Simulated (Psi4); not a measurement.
## O$_{3}$: single-point calculation

The run: single-point calculation of O$_{3}$, SMILES O=[O+][O-]. Method and program: BP86/6-311++G(3df,3pd), RKS (Psi4 1.11).

The geometry comes from this level: PBE0-D4/def2-TZVP.

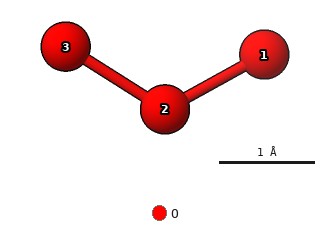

The structure as given in the input (ball-and-stick view, seen at a tilt; atoms are numbered from 1 in the order of the input).

Input (job.dat)
```
memory 1600 mb

molecule mol {
  O      1.60381056    -1.01270423     0.77384285
  O     -0.43255831    -0.60017702    -0.30122234
  O     -1.17125225     1.61288125    -0.47262050
  units bohr
  symmetry c1
}

set basis 6-311++G(3df,3pd)
set reference rks
set puream true
set scf_type pk
set dft_radial_points 99
set dft_spherical_points 590

result, w = energy("bp86", return_wfn=True)
```

Run on 1 thread of Intel Xeon (Sapphire Rapids), 16 GiB of memory available, shared host.

Launch command:
```bash
psi4 -i job.dat -o job.out -n 1
```

Log
```
Psi4 1.11 release

   => Loading Basis Set <=

    Name: 6-311++G(3DF,3PD)
    Role: ORBITAL
    Keyword: BASIS

         ---------------------------------------------------------
                                   SCF
                              RKS Reference
                        1 Threads,   1525 MiB Core
         ---------------------------------------------------------

  ==> Geometry <==

    Molecular point group: c1
    Full point group: Cs

    Geometry (in Bohr), charge = 0, multiplicity = 1:

       Center              X                  Y                   Z               Mass
    ------------   -----------------  -----------------  -----------------  -----------------
         O            1.778257784094    -1.017059572726    -0.000000000000    15.994914619570
         O           -0.524153215893    -0.602758204655     0.000000000000    15.994914619570
         O           -1.254104568201     1.619817777381    -0.000000000000    15.994914619570

  Running in c1 symmetry.

  Rotational constants: A =      3.93245  B =      0.46614  C =      0.41674 [cm^-1]
  Rotational constants: A = 117891.98521  B =  13974.45958  C =  12493.52543 [MHz]
  Nuclear repulsion =   70.641648351295615

  Charge       = 0
  Multiplicity = 1
  Electrons    = 24
  Nalpha       = 12
  Nbeta        = 12

  ==> Algorithm <==

  SCF Algorithm Type is PK.
  DIIS enabled.
  MOM disabled.
  Fractional occupation disabled.
  Guess Type is SAD.
  Energy threshold   = 1.00e-06
  Density threshold  = 1.00e-06
  Integral threshold = 1.00e-12

  ==> Primary Basis <==

  Basis Set: 6-311++G(3DF,3PD)
    Blend: 6-311++G(3DF,3PD)
    Number of shells: 39
    Number of basis functions: 117
    Number of Cartesian functions: 135
    Spherical Harmonics?: true
    Max angular momentum: 3

  ==> DFT Potential <==

   => LibXC <=

    Version 7.1.2

   => Composite Functional: BP86 <=

    BP86 GGA Exchange-Correlation Functional

    Deriv               =              1
    GGA                 =           TRUE
    Meta                =          FALSE

    Exchange Hybrid     =          FALSE
    MP2 Hybrid          =          FALSE

   => Exchange Functionals <=

    1.0000     XC_GGA_X_B88

   => Correlation Functionals <=

    1.0000     XC_GGA_C_P86

   => LibXC Density Thresholds  <==

    XC_GGA_C_P86:  1.00E-15
    XC_GGA_X_B88:  1.00E-15

   => Molecular Quadrature <=

    Radial Scheme          =       TREUTLER
    Pruning Scheme         =           NONE
    Nuclear Scheme         =       TREUTLER

    Blocking Scheme        =         OCTREE
    BS radius alpha        =              1
    Pruning alpha          =              1
    Radial Points          =             99
    Spherical Points       =            590
    Total Points           =         170850
    Total Blocks           =           1316
    Max Points             =            256
    Max Functions          =            117
    Weights Tolerance      =       1.00E-15

  ==> Integral Setup <==

  Using in-core PK algorithm.
   Calculation information:
      Number of atoms:                   3
      Number of AO shells:              39
      Number of primitives:             66
      Number of atomic orbitals:       135
      Number of basis functions:       117

      Integral cutoff                 1.00e-12
      Number of threads:                 1

  Performing in-core PK
  Using 47658312 doubles for integral storage.
  We computed 293713 shell quartets total.
  Whereas there are 304590 unique shell quartets.

  ==> DiskJK: Disk-Based J/K Matrices <==

    J tasked:                  Yes
    K tasked:                   No
    wK tasked:                  No
    Memory [MiB]:             1029
    Schwarz Cutoff:          1E-12

  Cached 20.1% of DFT collocation blocks in 0.096 [GiB].

  Minimum eigenvalue in the overlap matrix is 4.0242145761E-04.
  Reciprocal condition number of the overlap matrix is 6.8514143806E-05.
    Using symmetric orthogonalization.

  ==> Pre-Iterations <==

  SCF Guess: Superposition of Atomic Densities via on-the-fly atomic UHF (no occupation information).

   -------------------------
    Irrep   Nso     Nmo
   -------------------------
     A        117     117
   -------------------------
    Total     117     117
   -------------------------

  ==> Iterations <==

                        Total Energy        Delta E     RMS |[F,P]|

   @RKS iter SAD:  -225.40022460888838   -2.25400e+02   0.00000e+00
   @RKS iter   1:  -225.39577575361233    4.44886e-03   5.65791e-03 DIIS/ADIIS
   @RKS iter   2:  -224.83370377618562    5.62072e-01   1.24505e-02 DIIS/ADIIS
   @RKS iter   3:  -225.52322734495331   -6.89524e-01   1.39169e-03 DIIS/ADIIS
   @RKS iter   4:  -225.53083048251153   -7.60314e-03   4.43511e-04 DIIS/ADIIS
   @RKS iter   5:  -225.53178806570764   -9.57583e-04   6.97284e-05 DIIS
   @RKS iter   6:  -225.53169443474437    9.36310e-05   1.45304e-04 DIIS/ADIIS
   @RKS iter   7:  -225.53181015748288   -1.15723e-04   1.05733e-05 DIIS
   @RKS iter   8:  -225.53181074120874   -5.83726e-07   6.29742e-07 DIIS
  Energy and wave function converged.

  ==> Post-Iterations <==

   Electrons on quadrature grid:
      Ntotal   =   24.0000001529 ; deviation = 1.529e-07

    Orbital Energies [Eh]
    ---------------------

    Doubly Occupied:

       1A    -19.063647     2A    -18.882307     3A    -18.882284
       4A     -1.302039     5A     -1.039659     6A     -0.708559
       7A     -0.570915     8A     -0.549799     9A     -0.548974
      10A     -0.343371    11A     -0.303368    12A     -0.292558

    Virtual:

      13A     -0.220310    14A      0.032164    15A      0.064478
      16A      0.082021    17A      0.116836    18A      0.121123
      19A      0.153450    20A      0.187258    21A      0.189505
      22A      0.192472    23A      0.203080    24A      0.210860
      25A      0.266072    26A      0.291358    27A      0.335909
      28A      0.566327    29A      0.647308    30A      0.679501
      31A      0.740618    32A      0.782782    33A      0.795685
      34A      0.809362    35A      0.846168    36A      0.853370
      37A      0.859481    38A      0.888666    39A      0.894188
      40A      0.933410    41A      0.937432    42A      0.938638
      43A      0.961445    44A      0.994495    45A      1.050618
      46A      1.165624    47A      1.304606    48A      1.330313
      49A      1.375160    50A      1.439761    51A      1.634555
      52A      1.701147    53A      2.084377    54A      2.251604
      55A      2.696895    56A      2.758279    57A      2.833413
      58A      2.867722    59A      3.034964    60A      3.163527
      61A      3.168993    62A      3.219613    63A      3.242087
      64A      3.242612    65A      3.393848    66A      3.482402
      67A      3.565829    68A      3.808575    69A      3.882432
      70A      4.259376    71A      4.408664    72A      4.408715
      73A      4.490365    74A      4.507678    75A      4.575832
      76A      4.625777    77A      4.774194    78A      4.782543
      79A      4.802100    80A      4.813943    81A      4.821886
      82A      4.846441    83A      4.851480    84A      4.875364
      85A      4.963986    86A      5.023086    87A      5.075091
      88A      5.092423    89A      5.383161    90A      5.413730
      91A      5.589987    92A      5.644170    93A      5.667820
      94A      6.025386    95A      6.494562    96A      6.571853
      97A      7.031014    98A      7.718547    99A      7.984669
     100A     13.759559   101A     13.789278   102A     13.829608
     103A     13.970234   104A     13.973430   105A     14.006534
     106A     14.023837   107A     14.030426   108A     14.046576
     109A     14.371327   110A     14.400378   111A     14.469490
     112A     14.610750   113A     15.373291   114A     15.732192
     115A     49.382402   116A     49.625181   117A     49.653423

    Final Occupation by Irrep:
              A
    DOCC [    12 ]
    NA   [    12 ]
    NB   [    12 ]

  @RKS Final Energy:  -225.53181074120874

   => Energetics <=

    Nuclear Repulsion Energy =             70.6416483512956148
    One-Electron Energy =                -449.0477496957059884
    Two-Electron Energy =                 178.4546308691975867
    DFT Exchange-Correlation Energy =     -25.5803402659959431
    Empirical Dispersion Energy =           0.0000000000000000
    VV10 Nonlocal Energy =                  0.0000000000000000
    Total Energy =                       -225.5318107412087443

Computation Completed

Properties will be evaluated at   0.000000,   0.000000,   0.000000 [a0]

Properties computed using the SCF density matrix

 Multipole Moments:

 ------------------------------------------------------------------------------------
     Multipole            Electronic (a.u.)      Nuclear  (a.u.)        Total (a.u.)
 ------------------------------------------------------------------------------------

 L = 1.  Multiply by 2.5417464519 to convert [e a0] to [Debye]
 Dipole X            :         -0.1664970            0.0000000           -0.1664970
 Dipole Y            :         -0.1914488            0.0000000           -0.1914488
 Dipole Z            :          0.0000000            0.0000000            0.0000000
 Magnitude           :                                                    0.2537201

 ------------------------------------------------------------------------------------

	total time  =          6 seconds =       0.10 minutes

    Psi4 run time: 0:00:06.43
```

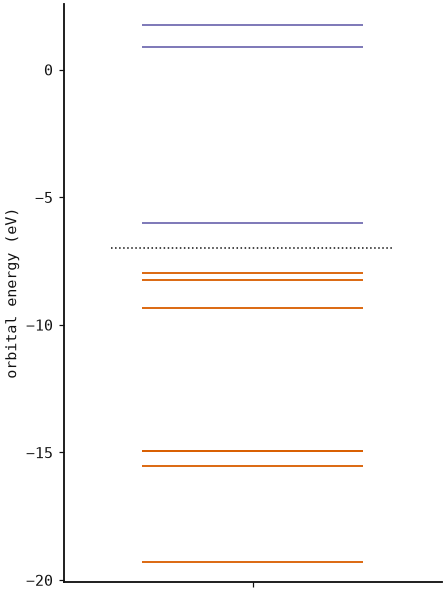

Orbital energies near the frontier; the dotted line parts filled from empty levels, and levels within 0.02 eV of each other stand side by side. Highest filled −7.96 eV, lowest empty −5.99 eV, 1.97 eV apart.

Results in brief

```csv
quantity,value
outcome,converged
total energy,−225.531811 hartree
basis functions,117
HOMO,−7.96 eV
LUMO,−5.99 eV
dipole moment,0.64 D
wall time,7.5 s
peak memory,0.67 GiB
```
